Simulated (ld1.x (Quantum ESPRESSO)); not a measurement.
# Pseudopotential generation for Ge

Germanium (Ge, Z = 32), core [Ar] 3d10, reference valence 4s1 4p3, valence charge 4. Computed at this level: PAW potential, BP86, scalar-relativistic, made with ld1.x (Quantum ESPRESSO) 7.5.

The input:
```
 &input
   title='Ge', zed=32., rel=1, dft='BP', iswitch=3,
   config='[Ar] 3d10 4s1 4p3',
   nld=2, rlderiv=2.75, eminld=-3.0, emaxld=5.0, deld=0.02
 /
 &inputp
   pseudotype=3, lpaw=.true., tm=.true., lloc=-2, rcloc=1.80,
   nlcc=.true., new_core_ps=.true., rcore=1.45,
   which_augfun='PSQ', rmatch_augfun_nc=.true.,
   file_pseudopw='Ge.UPF', file_wfcaegen='ae.wfc', file_wfcncgen='nc.wfc', file_beta='beta', file_chi='chi', file_wfcusgen='us.wfc'
 /
4
4S  1  0   1.00   0.00  1.70  1.95  0.0
4S  1  0   0.00   0.05  1.70  1.95  0.0
4P  2  1   3.00   0.00  1.95  2.55  0.0
4P  2  1   0.00   0.70  1.95  2.55  0.0
 &test
   configts(1)='4s1 4p3'
 /
```

Input of the test run:
```
 &input
   title='Ge', zed=32., rel=1, dft='BP', iswitch=2,
   config='[Ar] 3d10 4s1 4p3'
 /
 &test
   file_pseudo='Ge.UPF', nconf=8,
   configts(1)='4s1 4p3',
   configts(2)='4s2 4p2',
   configts(3)='4s2 4p1',
   configts(4)='4s2 4p0',
   configts(5)='4s2 4p2.3',
   configts(6)='4s0 4p4',
   configts(7)='4s2 4p1.5',
   configts(8)='4s1 4p0'
 /
```

Run as:
```bash
ld1.x < Ge.in > Ge.out
```

Output:
```
     Program LD1 v.7.5
     --------------------------- All-electron run ----------------------------

     Ge
     scalar relativistic calculation

     atomic number is 32.00
     dft =BP   lsd =0 sic =0 latt =0  beta=0.20 tr2=1.0E-14
     Exchange-correlation= BP
                           (   1   1   1   1   0   0   0)
     mesh =1207 r(mesh) = 100.41023 a.u. xmin = -7.00 dx = 0.01250
     1 Ry =  13.60569312 eV, c = 137.03599908

     n l     nl                  e(Ry)          e(Ha)          e(eV)
     1 0     1S 1( 2.00)      -806.0007      -403.0003    -10966.1980
     2 0     2S 1( 2.00)      -100.9895       -50.4947     -1374.0315
     2 1     2P 1( 6.00)       -88.2648       -44.1324     -1200.9036
     3 0     3S 1( 2.00)       -12.5215        -6.2608      -170.3637
     3 1     3P 1( 6.00)        -8.6360        -4.3180      -117.4994
     3 2     3D 1(10.00)        -2.2912        -1.1456       -31.1729
     4 0     4S 1( 1.00)        -0.9439        -0.4720       -12.8427
     4 1     4P 1( 3.00)        -0.3463        -0.1732        -4.7119

     final scf error:  8.6E-15 reached in  22 iterations

     Etot =   -4198.274810 Ry,   -2099.137405 Ha,  -57120.438716 eV

     Ekin =    4274.254675 Ry,    2137.127338 Ha,   58154.197443 eV
     Encl =  -10113.193673 Ry,   -5056.596836 Ha, -137597.009605 eV
     Eh   =    1800.753284 Ry,     900.376642 Ha,   24500.496572 eV
     Exc  =    -160.089097 Ry,     -80.044548 Ha,   -2178.123126 eV

     normalization and overlap integrals

     s(1S/1S) =  1.000000  <r> =   0.0470  <r2> =    0.0030  r(max) =   0.0309
     s(2S/2S) =  1.000000  <r> =   0.2100  <r2> =    0.0520  r(max) =   0.1754
     s(2P/2P) =  1.000000  <r> =   0.1837  <r2> =    0.0414  r(max) =   0.1418
     s(3S/3S) =  1.000000  <r> =   0.6241  <r2> =    0.4494  r(max) =   0.5402
     s(3P/3P) =  1.000000  <r> =   0.6469  <r2> =    0.4927  r(max) =   0.5402
     s(3D/3D) =  1.000000  <r> =   0.7343  <r2> =    0.6912  r(max) =   0.5012
     s(4S/4S) =  1.000000  <r> =   2.0811  <r2> =    5.0028  r(max) =   1.7277
     s(4P/4P) =  1.000000  <r> =   2.7766  <r2> =    9.1391  r(max) =   2.1636

     ------------------------ End of All-electron run ------------------------

     --------------------- Generating PAW atomic setup --------------------

      Generating local potential from pseudized AE potential:
      Matching radius rcloc =   1.8000
      Enforcing V''(0)=0 (lloc=-2)

      Local pseudo, rcloc= 1.794 Estimated cut-off energy=     9.69 Ry

      Computing core charge for nlcc:

       r > 1.45 : true rho core
      Core charge pseudized with two Bessel functions
      Integrated core pseudo-charge :   7.66
      Wfc-us  4S rcutus= 1.933  Estimated cut-off energy=    12.34 Ry
      Wfc-us  4S rcutus= 1.933  Estimated cut-off energy=    14.38 Ry
      Wfc-us  4P rcutus= 2.545  Estimated cut-off energy=    11.85 Ry
      Wfc-us  4P rcutus= 2.545  Estimated cut-off energy=    15.59 Ry

     Required augmentation: PSQ   radius:    2.550000

     Q pseudized with Bessel functions
     Expected ecutrho=      70.7656 due to l1=  0   l2=  1

     Estimated PAW energy = -164.453521 Ryd

     The PAW screened D coefficients
     1.15485     0.92968     0.00000     0.00000
     0.92968     0.75117     0.00000     0.00000
     0.00000     0.00000     0.26672     0.23564
     0.00000     0.00000     0.23564     0.21450

     The PAW descreened D coefficients (US)
     0.51073     0.38941     0.00000     0.00000
     0.38941     0.29766     0.00000     0.00000
     0.00000     0.00000     0.11885     0.09654
     0.00000     0.00000     0.09654     0.08132

     ------------------- End of pseudopotential generation -------------------

     --------------------------- All-electron run ----------------------------

     Ge
     scalar relativistic calculation

     atomic number is 32.00
     dft = SLA  PZ   B88  P86   lsd =0 sic =0 latt =0  beta=0.20 tr2=1.0E-14
     Exchange-correlation=  SLA  PZ   B88  P86
                           (   1   1   1   1   0   0   0)
     mesh =1207 r(mesh) = 100.41023 a.u. xmin = -7.00 dx = 0.01250
     1 Ry =  13.60569312 eV, c = 137.03599908

     n l     nl                  e(Ry)          e(Ha)          e(eV)
     1 0     1S 1( 2.00)      -806.0007      -403.0003    -10966.1980
     2 0     2S 1( 2.00)      -100.9895       -50.4947     -1374.0315
     2 1     2P 1( 6.00)       -88.2648       -44.1324     -1200.9036
     3 0     3S 1( 2.00)       -12.5215        -6.2608      -170.3637
     3 1     3P 1( 6.00)        -8.6360        -4.3180      -117.4994
     3 2     3D 1(10.00)        -2.2912        -1.1456       -31.1729
     4 0     4S 1( 1.00)        -0.9439        -0.4720       -12.8427
     4 1     4P 1( 3.00)        -0.3463        -0.1732        -4.7119

     final scf error:  8.6E-15 reached in  22 iterations

     Etot =   -4198.274810 Ry,   -2099.137405 Ha,  -57120.438716 eV

     Ekin =    4274.254675 Ry,    2137.127338 Ha,   58154.197443 eV
     Encl =  -10113.193673 Ry,   -5056.596836 Ha, -137597.009605 eV
     Eh   =    1800.753284 Ry,     900.376642 Ha,   24500.496572 eV
     Exc  =    -160.089097 Ry,     -80.044548 Ha,   -2178.123126 eV

     normalization and overlap integrals

     s(1S/1S) =  1.000000  <r> =   0.0470  <r2> =    0.0030  r(max) =   0.0309
     s(2S/2S) =  1.000000  <r> =   0.2100  <r2> =    0.0520  r(max) =   0.1754
     s(2P/2P) =  1.000000  <r> =   0.1837  <r2> =    0.0414  r(max) =   0.1418
     s(3S/3S) =  1.000000  <r> =   0.6241  <r2> =    0.4494  r(max) =   0.5402
     s(3P/3P) =  1.000000  <r> =   0.6469  <r2> =    0.4927  r(max) =   0.5402
     s(3D/3D) =  1.000000  <r> =   0.7343  <r2> =    0.6912  r(max) =   0.5012
     s(4S/4S) =  1.000000  <r> =   2.0811  <r2> =    5.0028  r(max) =   1.7277
     s(4P/4P) =  1.000000  <r> =   2.7766  <r2> =    9.1391  r(max) =   2.1636

     ------------------------ End of All-electron run ------------------------

     Computing logarithmic derivative in   2.76084
     Computing logarithmic derivative in   2.76084
     Computing the partial wave expansion
     R is outside the sphere for l=    0 j= 0.00
     R is outside the sphere for l=    0 j= 0.00
     R is outside the sphere for l=    1 j= 0.00
     R is outside the sphere for l=    1 j= 0.00

     ---------------------- Testing the pseudopotential ----------------------

     Ge
     scalar relativistic calculation

     atomic number is 32.00   valence charge is  4.00
     dft = SLA  PZ   B88  P86   lsd =0 sic =0 latt =0  beta=0.20 tr2=1.0E-14
     mesh =1207 r(mesh) = 100.41023 xmin = -7.00 dx = 0.01250

     n l     nl             e AE (Ry)        e PS (Ry)    De AE-PS (Ry)
     1 0     4S   1( 1.00)       -0.94392       -0.94393        0.00000
     2 1     4P   1( 3.00)       -0.34632       -0.34632        0.00000

     eps = 7.2E-15  iter =  4

     Etot =   -4198.274810 Ry,   -2099.137405 Ha,  -57120.438716 eV
     Etotps =  -164.453526 Ry,     -82.226763 Ha,   -2237.504206 eV

     Ekin =      13.778251 Ry,       6.889126 Ha,     187.462656 eV
     Encl =     -23.737987 Ry,     -11.868993 Ha,    -322.971760 eV
     Ehrt =       5.595305 Ry,       2.797653 Ha,      76.128006 eV
     Ecxc =    -160.089096 Ry,     -80.044548 Ha,   -2178.123108 eV
     (Ecc =     -12.031702 Ry,      -6.015851 Ha,    -163.699640 eV)

     ---------------------- End of pseudopotential test ----------------------
```

Output of the test run (extracts):
```
     ---------------------- Testing the pseudopotential ----------------------

     Ge
     scalar relativistic calculation

     atomic number is 32.00   valence charge is  4.00
     dft =SLA  PZ   B88  P86   lsd =0 sic =0 latt =0  beta=0.20 tr2=1.0E-14
     mesh =1207 r(mesh) = 100.41023 xmin = -7.00 dx = 0.01250

     n l     nl             e AE (Ry)        e PS (Ry)    De AE-PS (Ry)
     1 0     4S   1( 1.00)       -0.94392       -0.94393        0.00000
     2 1     4P   1( 3.00)       -0.34632       -0.34632        0.00000

     eps = 1.7E-16  iter =  4

     Etot =   -4198.274810 Ry,   -2099.137405 Ha,  -57120.438716 eV
     Etotps =  -164.453526 Ry,     -82.226763 Ha,   -2237.504204 eV

     Ekin =      13.778251 Ry,       6.889126 Ha,     187.462656 eV
     Encl =     -23.737986 Ry,     -11.868993 Ha,    -322.971758 eV
     Ehrt =       5.595305 Ry,       2.797653 Ha,      76.128006 eV
     Ecxc =    -160.089096 Ry,     -80.044548 Ha,   -2178.123108 eV
     (Ecc =     -12.031702 Ry,      -6.015851 Ha,    -163.699640 eV)

     ---------------------- End of pseudopotential test ----------------------

     ---------------------- Testing the pseudopotential ----------------------

     Ge
     scalar relativistic calculation

     atomic number is 32.00   valence charge is  4.00
     dft =SLA  PZ   B88  P86   lsd =0 sic =0 latt =0  beta=0.20 tr2=1.0E-14
     mesh =1207 r(mesh) = 100.41023 xmin = -7.00 dx = 0.01250

     n l     nl             e AE (Ry)        e PS (Ry)    De AE-PS (Ry)
     1 0     4S   1( 2.00)       -0.87342       -0.87135       -0.00206
     2 1     4P   1( 2.00)       -0.29607       -0.29556       -0.00051

     eps = 3.7E-16  iter =  7

     Etot =   -4198.862446 Ry,   -2099.431223 Ha,  -57128.433904 eV
     Etotps =  -165.040449 Ry,     -82.520225 Ha,   -2245.489704 eV
     dEtot_ae =      -0.587635 Ry
     dEtot_ps =      -0.586923 Ry,   Delta E=      -0.000712 Ry

     Ekin =      15.046325 Ry,       7.523162 Ha,     204.715675 eV
     Encl =     -25.661038 Ry,     -12.830519 Ha,    -349.136206 eV
     Ehrt =       5.835599 Ry,       2.917799 Ha,      79.397363 eV
     Ecxc =    -160.261335 Ry,     -80.130667 Ha,   -2180.466537 eV
     (Ecc =     -12.031702 Ry,      -6.015851 Ha,    -163.699640 eV)

     ---------------------- End of pseudopotential test ----------------------

     ---------------------- Testing the pseudopotential ----------------------

     Ge
     scalar relativistic calculation

     atomic number is 32.00   valence charge is  4.00
     dft =SLA  PZ   B88  P86   lsd =0 sic =0 latt =0  beta=0.20 tr2=1.0E-14
     mesh =1207 r(mesh) = 100.41023 xmin = -7.00 dx = 0.01250

     n l     nl             e AE (Ry)        e PS (Ry)    De AE-PS (Ry)
     1 0     4S   1( 2.00)       -1.47320       -1.47230       -0.00090
     2 1     4P   1( 1.00)       -0.83792       -0.83759       -0.00033

     eps = 1.9E-15  iter =  7

     Etot =   -4198.304638 Ry,   -2099.152319 Ha,  -57120.844541 eV
     Etotps =  -164.483165 Ry,     -82.241583 Ha,   -2237.907473 eV
     dEtot_ae =      -0.029828 Ry
     dEtot_ps =      -0.029640 Ry,   Delta E=      -0.000188 Ry

     Ekin =      14.148976 Ry,       7.074488 Ha,     192.506621 eV
     Encl =     -22.557787 Ry,     -11.278894 Ha,    -306.914328 eV
     Ehrt =       3.705124 Ry,       1.852562 Ha,      50.410777 eV
     Ecxc =    -159.779478 Ry,     -79.889739 Ha,   -2173.910543 eV
     (Ecc =     -12.031702 Ry,      -6.015851 Ha,    -163.699640 eV)

     ---------------------- End of pseudopotential test ----------------------

     ---------------------- Testing the pseudopotential ----------------------

     Ge
     scalar relativistic calculation

     atomic number is 32.00   valence charge is  4.00
     dft =SLA  PZ   B88  P86   lsd =0 sic =0 latt =0  beta=0.20 tr2=1.0E-14
     mesh =1207 r(mesh) = 100.41023 xmin = -7.00 dx = 0.01250

     n l     nl             e AE (Ry)        e PS (Ry)    De AE-PS (Ry)
     1 0     4S   1( 2.00)       -2.16594       -2.17117        0.00523  !
     2 1     4P   1( 0.00)       -1.46713       -1.47080        0.00367

     eps = 5.6E-16  iter =  9

     Etot =   -4197.157864 Ry,   -2098.578932 Ha,  -57105.241889 eV
     Etotps =  -163.335047 Ry,     -81.667524 Ha,   -2222.286529 eV
     dEtot_ae =       1.116946 Ry
     dEtot_ps =       1.118478 Ry,   Delta E=      -0.001532 Ry

     Ekin =      12.090318 Ry,       6.045159 Ha,     164.497160 eV
     Encl =     -18.118283 Ry,      -9.059141 Ha,    -246.511792 eV
     Ehrt =       1.864642 Ry,       0.932321 Ha,      25.369750 eV
     Ecxc =    -159.171725 Ry,     -79.585863 Ha,   -2165.641648 eV
     (Ecc =     -12.031702 Ry,      -6.015851 Ha,    -163.699640 eV)

     ---------------------- End of pseudopotential test ----------------------

     ---------------------- Testing the pseudopotential ----------------------

     Ge
     scalar relativistic calculation

     atomic number is 32.00   valence charge is  4.00
     dft =SLA  PZ   B88  P86   lsd =0 sic =0 latt =0  beta=0.20 tr2=1.0E-14
     mesh =1207 r(mesh) = 100.41023 xmin = -7.00 dx = 0.01250

     n l     nl             e AE (Ry)        e PS (Ry)    De AE-PS (Ry)
     1 0     4S   1( 2.00)       -0.72035       -0.71842       -0.00194
     2 1     4P   1( 2.30)       -0.15840       -0.15811       -0.00029

     eps = 1.9E-15  iter =  7

     Etot =   -4198.930251 Ry,   -2099.465125 Ha,  -57129.356439 eV
     Etotps =  -165.108141 Ry,     -82.554071 Ha,   -2246.410699 eV
     dEtot_ae =      -0.655441 Ry
     dEtot_ps =      -0.654615 Ry,   Delta E=      -0.000825 Ry

     Ekin =      15.133374 Ry,       7.566687 Ha,     205.900041 eV
     Encl =     -26.336953 Ry,     -13.168476 Ha,    -358.332499 eV
     Ehrt =       6.468532 Ry,       3.234266 Ha,      88.008862 eV
     Ecxc =    -160.373094 Ry,     -80.186547 Ha,   -2181.987103 eV
     (Ecc =     -12.031702 Ry,      -6.015851 Ha,    -163.699640 eV)

     ---------------------- End of pseudopotential test ----------------------
```

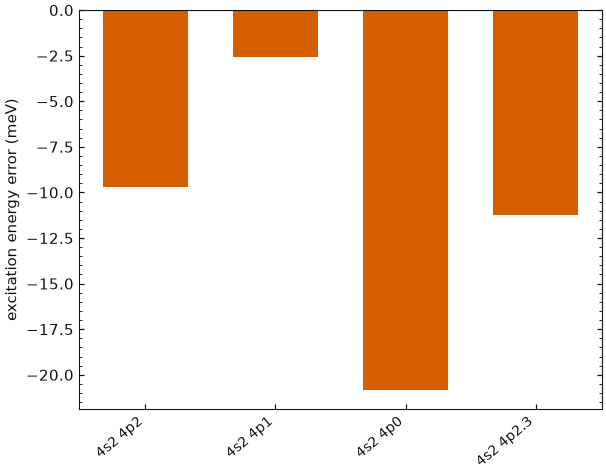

**Figure 1.** Errors, all-electron minus pseudo, of the energies of valence configurations relative to the unpolarised reference 4s1 4p3. Not all tests gave a result: test run stopped at test 5 of 7 (negative rho).

- Worst configuration: 4s2 4p0 (charge +2): the error is -21 meV on an all-electron energy of +15.20 eV relative to the reference, or 0.14 %.
- Errors in meV: 4s2 4p2: -9.7; 4s2 4p1: -2.6; 4s2 4p0: -21; 4s2 4p2.3: -11.
- Configurations within 10 meV and within 50 meV: 2 and 4 of 4.

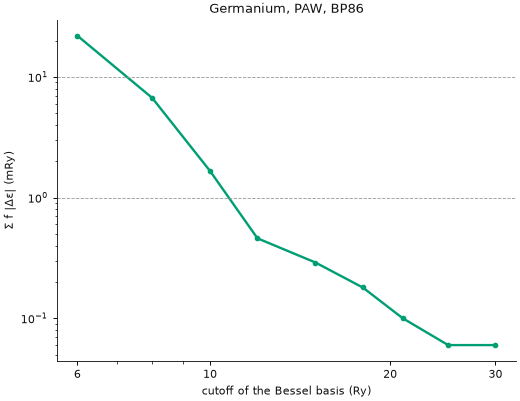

**Figure 2.** The pseudo-atom Hamiltonian at the reference potential is diagonalised in spherical Bessel functions (20 bohr box) up to the cutoff. Curve: occupation-weighted sum of the valence levels' distances from their values at 400 Ry.

- Error at 12 Ry: about 0.46 mRy.
- Cutoffs for 10 and 1 mRy in the occupation-weighted sum of levels: 8 Ry and 12 Ry, on the ladder of cutoffs that was run.

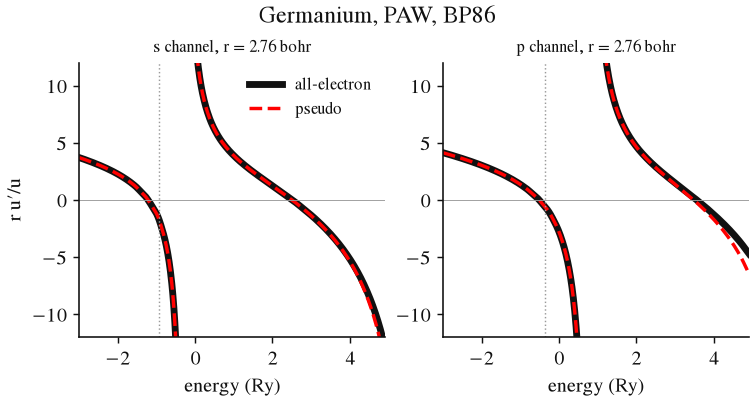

**Figure 3.** Logarithmic derivatives r u′/u at the test radius against energy, all-electron atom (solid) and pseudo-atom (dashed). Here u = r R(r). The dotted line marks the reference energy of the channel.

- Poles, where the radial function vanishes at the test radius: s: all-electron at -0.3 Ry, pseudo at -0.3 Ry; p: all-electron at 0.8 Ry, pseudo at 0.8 Ry.
- Zeros of the logarithmic derivative: s: all-electron -1.2 and 2.5 Ry, pseudo -1.2 and 2.5 Ry; p: all-electron -0.5 and 3.6 Ry, pseudo -0.5 and 3.5 Ry.
- Ghost states: the plot shows none: pseudo and all-electron curves have the same branches in all channels drawn. The separate test gives: no ghost state below the valence levels in the s, p, d, f channels.

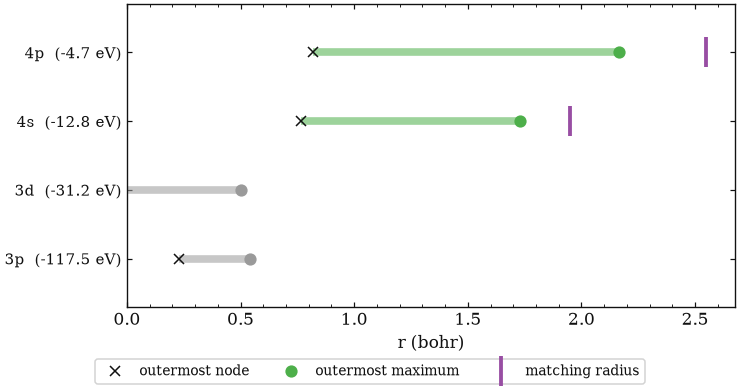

**Figure 4.** Outer shells of the all-electron reference atom: each bar runs from the outermost node (or the nucleus) to the outermost maximum of u(r); the tick is the radius chosen for the pseudo-wave. Shells without a tick have no pseudo-wave of their own. Levels, nodes and maxima are from ld1.x, scalar-relativistic.

- Radii against the shells: 4s: 1.95 bohr, outside the maximum; 4p: 2.55 bohr, outside the maximum.

Summary:

- outcome: generated
- cutoffs needed: 8 Ry and 12 Ry (the cutoffs, on a coarse ladder, from which the occupation-weighted sum of valence levels, in a spherical-Bessel basis at the reference potential, stays within 10 and 1 mRy of its value at 400 Ry); ghost states and empty shells don't enter this sum
- ghost test: no ghost state below the valence levels in the s, p, d, f channels (spherical-Bessel basis up to 400 Ry, 20 bohr box)
- configuration tests: test run stopped at test 5 of 7 (negative rho)
- lowest eigenvalue of the overlap operator S in a Bessel basis (separate test): 0.41 (s channel)
- density cutoff estimated by the generator: 71 Ry
- largest excitation error among the tests solved: -21 meV (all-electron minus pseudo) for 4s2 4p0
- range over which the phases arctan(r u′/u) at the test radius agree within 0.05 rad (a looser test near the poles than one of phase shifts): s: over the whole range computed; p: up to about 3.1 Ry
- hardware: 1 CPU thread, shared host
- wall time: 1.9 s
